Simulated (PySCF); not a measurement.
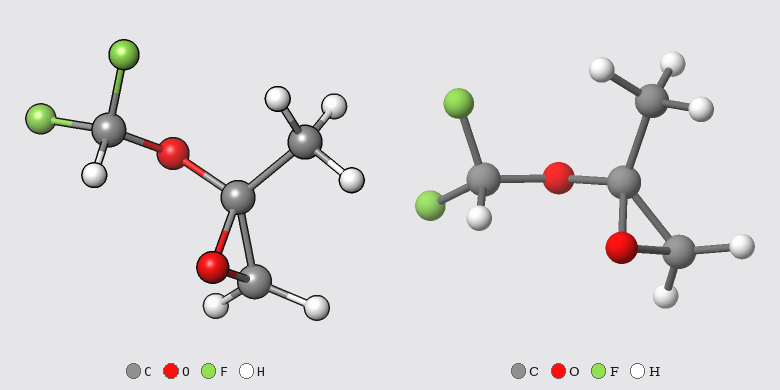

Both panels show the same species.

Computed geometry: GFN2-xTB optimisation. No frequency run is at hand to confirm it as a minimum.

Count the atoms of each element.

C₄H₆F₂O₂, 14 atoms: 4 carbon, 6 hydrogen, 2 fluorine and 2 oxygen.

Does it have rings?

Independent rings (smallest set): 1 of 3 members.

More results for the same structure follow; atom numbers are the same in all pictures, views and colours differ.

## Shape

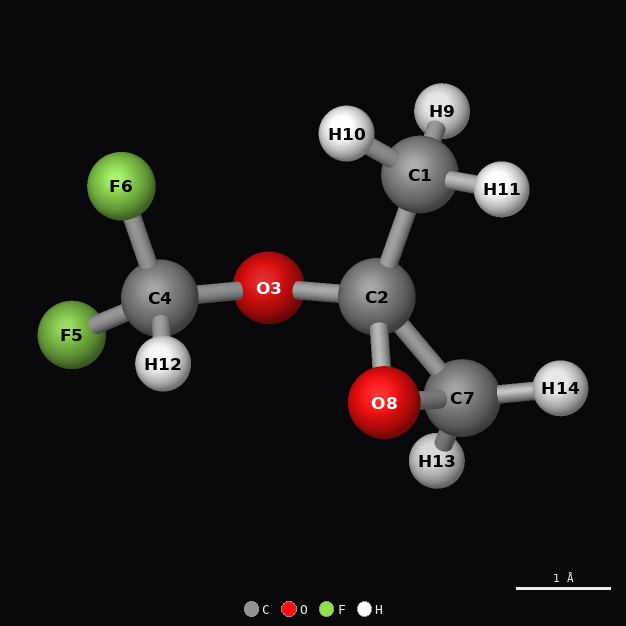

No frequency run is at hand to confirm it as a minimum.

Which atoms are bonded, and how long are the bonds?

| bond | length (Å) | order |
| --- | --- | --- |
| C1–C2 | 1.507 | single |
| C1–H9 | 1.087 | single |
| C1–H10 | 1.088 | single |
| C1–H11 | 1.086 | single |
| C2–O3 | 1.410 | single |
| C2–C7 | 1.466 | single |
| C2–O8 | 1.384 | single |
| O3–C4 | 1.354 | single |
| C4–F5 | 1.338 | single |
| C4–F6 | 1.361 | single |
| C4–H12 | 1.105 | single |
| C7–O8 | 1.410 | single |
| C7–H13 | 1.082 | single |
| C7–H14 | 1.083 | single |

## Electronic properties

No frequency run is at hand to confirm it as a minimum. Method: PBE0/pcSseg-1, gas phase (PySCF 2.14.0).

What is the HOMO energy (Kohn–Sham orbital)?

−8.70 eV.

Estimate the dipole moment.

2.98 D.

Give the HOMO–LUMO gap at this level.

10.26 eV.

## NMR shielding

The questions are on isotropic NMR shieldings of the O atoms. No frequency run is at hand to confirm it as a minimum. Method: GIAO PBE0/pcSseg-1 NMR shielding, non-relativistic, gas phase (PySCF 2.14.0).

Give the isotropic NMR shieldings of the O atoms atom by atom.

| atom | σ (ppm) |
| --- | --- |
| O3 | 181.8 |
| O8 | 274.7 |

## Charges

The questions are on IAO charges. No frequency run is at hand to confirm it as a minimum. Level of theory: PBE0/pcSseg-1, gas phase (PySCF 2.14.0).

Which atom carries the highest charge (most positive or least negative)?

C4 (0.60 e).

And the lowest?

C1 (−0.45 e).

Give the IAO charges atom by atom.

```tsv
atom	value (e)
C1	−0.45
C2	0.38
O3	−0.37
C4	0.60
F5	−0.29
F6	−0.32
C7	−0.09
O8	−0.40
H9	0.16
H10	0.16
H11	0.16
H12	0.14
H13	0.16
H14	0.15
```

Timing: the PBE0/pcSseg-1 NMR shielding run behind this (14 atoms in its input) took 33 s on one thread (processor not recorded).
